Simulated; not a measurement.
## Electronic structure of CH4OSi in real space

The calculation's input:

```
crystal:
  periodic: [false, false, false]
  atoms:
    - { symbol: C, position_ang: [-0.5086, 0.365, -0.3765] }
    - { symbol: O, position_ang: [-0.5671, -0.7822, 0.3866] }
    - { symbol: Si, position_ang: [-1.96837, -1.62016, 0.36294] }
    - { symbol: H, position_ang: [-1.4643, 0.523, -0.8656] }
    - { symbol: H, position_ang: [0.1994, 0.354, -1.1994] }
    - { symbol: H, position_ang: [-0.3912, 1.3086, 0.2381] }
    - { symbol: H, position_ang: [-3.14485, -0.69027, 0.0896] }
basis:
  gaussian: { orbitals: def2-SVP }
hamiltonian:
  xc: pbe
  dispersion: d4
relax:
  f_tol: 0.015
  max_steps: 40
output:
  orbitals: {}
```

Run with:

```sh
dft run input.yaml --threads 1 --pin off --max-ram 2048MiB --backend cpu --events-out ev --progress --plain --runs-dir out
```

The fields are those of the relaxed geometry.

Computed with an electronic-structure code, RKS PBE-D4/def2-SVP.

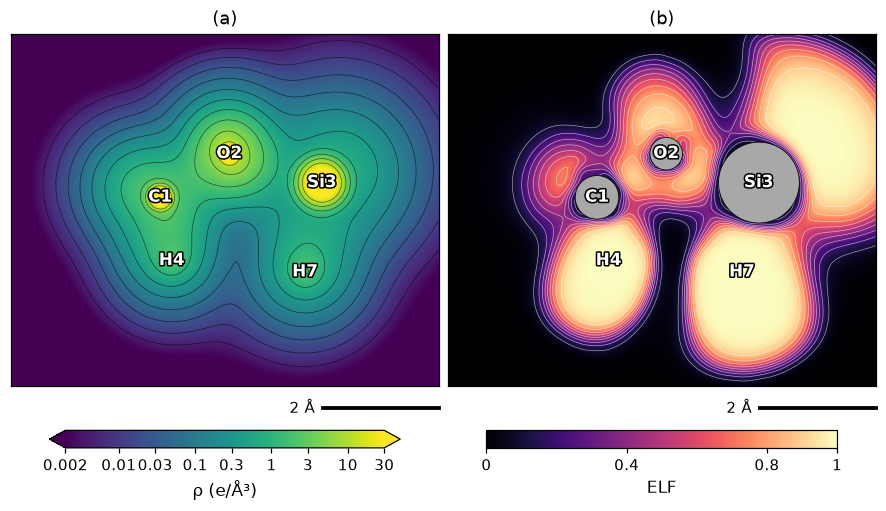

Figure 1. (a) total electron density; (b) ELF on the plane of atoms O2, Si3 and H7. Grey discs cover the atomic cores in the ELF map.

> Describe what can be read from this map.

- Atoms in the plane: C, O, Si and H.
- C–O (1.42 Å): ρ is about 2 e/Å³ halfway, with its minimum of 1.7 e/Å³ about 0.5 Å from C; the ELF peaks at about 0.90 between the atoms (a polar covalent bond).
- Si–O (1.68 Å): ρ at the midpoint is about 0.99 e/Å³; the ELF peaks at about 0.85 between the atoms (a shared but strongly polarised pair).
- C–H (1.11 Å): the density is about 1.9 e/Å³ at the midpoint; the ELF climbs to about 1 towards the hydrogen, as it does in any bond to H; a covalent bond by its length.
- Si–H (1.58 Å): ρ is about 0.69 e/Å³ halfway; the ELF climbs to about 1 towards the hydrogen.
- The ELF also peaks beside Si3 and O2, away from the bonds: lone-pair regions.

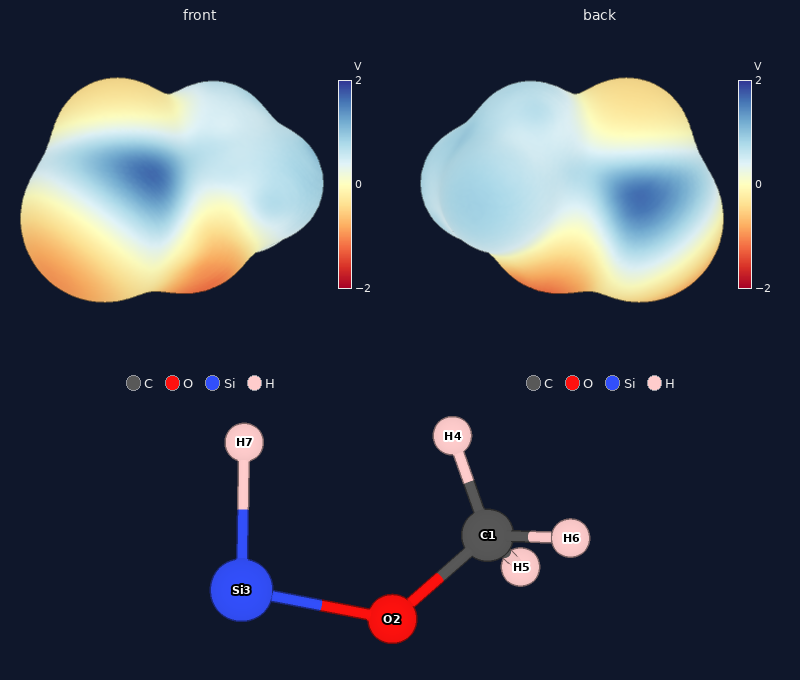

Figure 2. The molecular electrostatic potential painted on the density surface at 0.002 e/bohr³, seen from the front and from behind; red is negative and blue positive. The bare structure is drawn below in the same view.

> Which sites attract a positive test charge, and which a negative one?

A positive charge is drawn to the negative regions and a negative charge to the positive ones. The most negative region (about −1.1 V, or −25 kcal/mol for a unit charge) lies over O2, the most positive (about +1.6 V, or +37 kcal/mol for a unit charge) over Si3. O2 is a likely acceptor of a hydrogen bond.

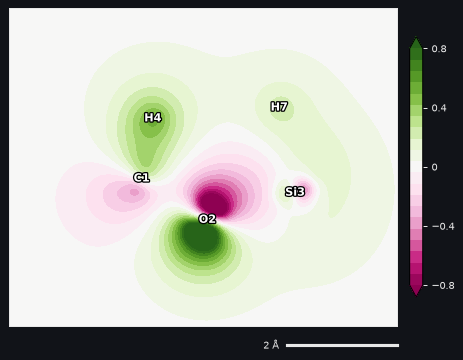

Figure 3. The HOMO−1 on the plane of atoms O2, C1 and H4 (values in Å⁻³ᐟ²; the overall sign is arbitrary).

> What is the character of this orbital?

It lies mainly on O2 (about 55 %), Si3 (about 15 %), C1 (about 15 %) and H4 (about 10 %). Its energy is −7.27 eV.

Run time: the PBE-D4/def2-SVP relaxation behind this (7 atoms in its input) took 12 s of wall time on one thread of Arm Neoverse V2, with a peak memory of 0.13 GiB. The host was shared, so the time is rough. The program was a development build.
